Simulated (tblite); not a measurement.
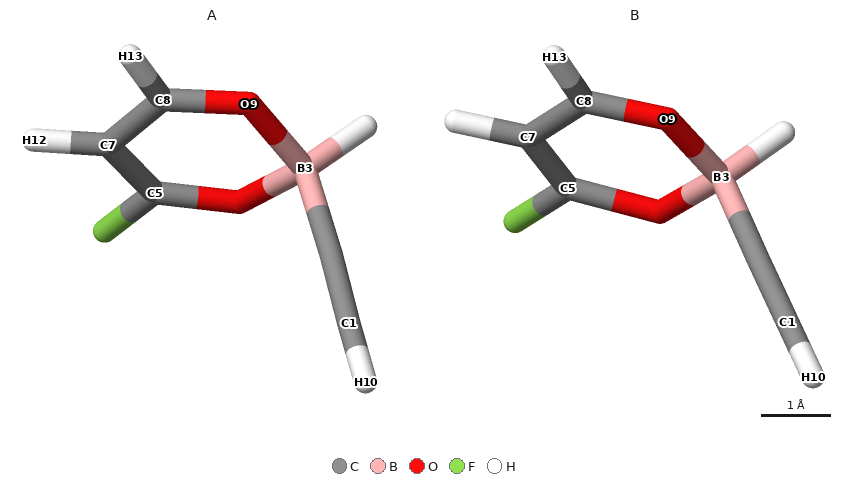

Two geometries of C$_{5}$H$_{4}$BFO$_{2}$, drawn at one scale. One is the start of a relaxation, the other its converged end. A stick model, seen from a free direction.

Level of theory: GFN2-xTB geometry optimisation, gas phase in tblite 0.8.0. 

**Which of the two is the end point?**

Structure A is the relaxed one. The atom that moves furthest after the best rigid fit is an H atom (0.37 Å). By element the largest moves are H 0.37 Å, F 0.25 Å, O 0.24 Å, C 0.24 Å, B 0.16 Å. Near-neighbour distances that change, for instance: C–O 1.375 → 1.242 Å, C–C 1.309 → 1.389 Å, B–O 1.509 → 1.586 Å, C–C 1.453 → 1.389 Å. Bond angles that change, for instance: C–B–H 109.8° → 116.8°, O–B–H 112.7° → 107.3°, C–B–O 104.8° → 108.2°. Over 76 geometry steps the energy falls by 0.675 eV.

The GFN2-xTB geometry optimisation behind this (13 atoms in its input) needed 1.1 s (wall time) on one thread of Intel Xeon at 2.7 GHz, with a peak memory of 0.18 GiB. The host was shared with other jobs, which can slow a run.
